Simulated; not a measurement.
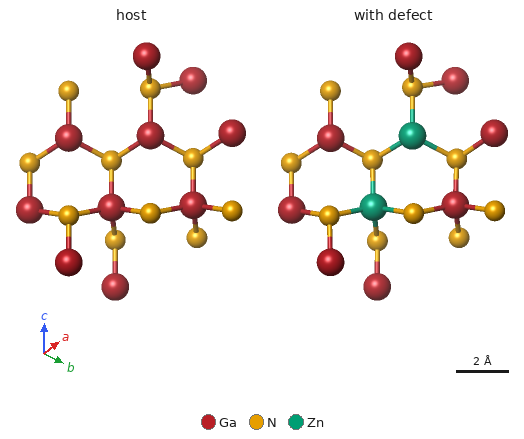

Left: perfect GaN. Right: the same region with a pair of point defects, after relaxing the atoms in a supercell of 96 sites. Style: ball-and-stick. Shown: the atoms within 4.6 Å of one point, in a slice 3.4 Å thick across the line of sight, from a free direction.

These are results of an electronic-structure code, DFT, PBEsol, PAW, plane waves, not measurements. Set-up: plane-wave cutoff 420 eV; k-point mesh 1 × 1 × 1; mesh shifted by (0.25, 0.25, 0.25); no spin polarisation. Fermi-Dirac smearing of 0.01 eV. The axes drawn are those of the host's conventional cell.

Which defect is it?

Two gallium atoms are replaced by zinc, the two sites 3.2 Å apart.

The charge state of the cell is 0.

What does the relaxation do around it?

One site: in the host the Ga atom has 4 N at 1.95 Å; the Zn atom ends with 4 N at 1.96 to 2.02 Å. The other site: in the host the Ga atom has 4 N at 1.95 Å; the Zn atom ends with 4 N at 1.97 to 2.02 Å. Of the host's atoms, a nitrogen atom moves furthest from its site, by 0.06 Å.

Timing: the PBEsol relaxation behind this (96 atoms in its input) took 11 s on one NVIDIA GB300 GPU, with 8 threads of Arm Neoverse V2. The machine was shared with other jobs. The program was a development build.
